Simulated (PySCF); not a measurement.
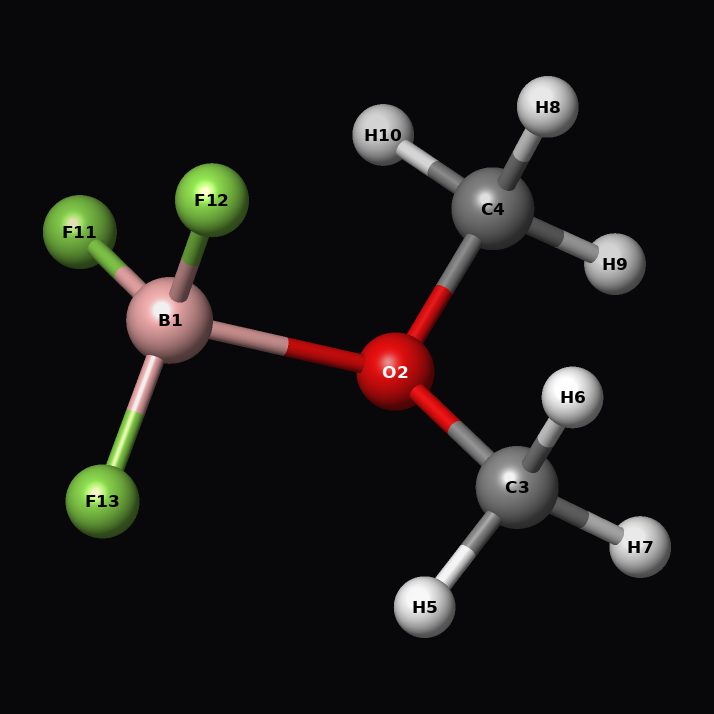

The computed structure is the end point of a PBE0-D3(BJ)/def2-SVP optimisation. No frequency run is at hand to confirm it as a minimum. Electric field gradients from the ground-state density, B3LYP/pcJ-1 (PySCF 2.14.0), non-relativistic apart from any core potentials.

Give the largest field-gradient component, the quadrupole coupling constant and the asymmetry for 11B at B1 (Q = 40.59 mb), 17O at O2 (Q = −25.6 mb), 2H at H5 (Q = 2.86 mb), 2H at H6 (Q = 2.86 mb), 2H at H7 (Q = 2.86 mb).

```json
{"atom": "B1", "V_zz (a.u.)": "0.161", "e²qQ/h (MHz)": "1.54", "η": "0.02"}
{"atom": "O2", "V_zz (a.u.)": "−1.979", "e²qQ/h (MHz)": "11.91", "η": "0.63"}
{"atom": "H5", "V_zz (a.u.)": "0.273", "e²qQ/h (MHz)": "0.183", "η": "0.09"}
{"atom": "H6", "V_zz (a.u.)": "0.267", "e²qQ/h (MHz)": "0.180", "η": "0.11"}
{"atom": "H7", "V_zz (a.u.)": "0.274", "e²qQ/h (MHz)": "0.184", "η": "0.11"}
```

Time and hardware: the B3LYP/pcJ-1 indirect spin-spin coupling run behind this (13 atoms in its input) took 1.9 min (wall time) on one thread of Intel Xeon at 2.5 GHz, with a peak memory of 0.97 GiB. The host was shared with other jobs, which can slow a run.
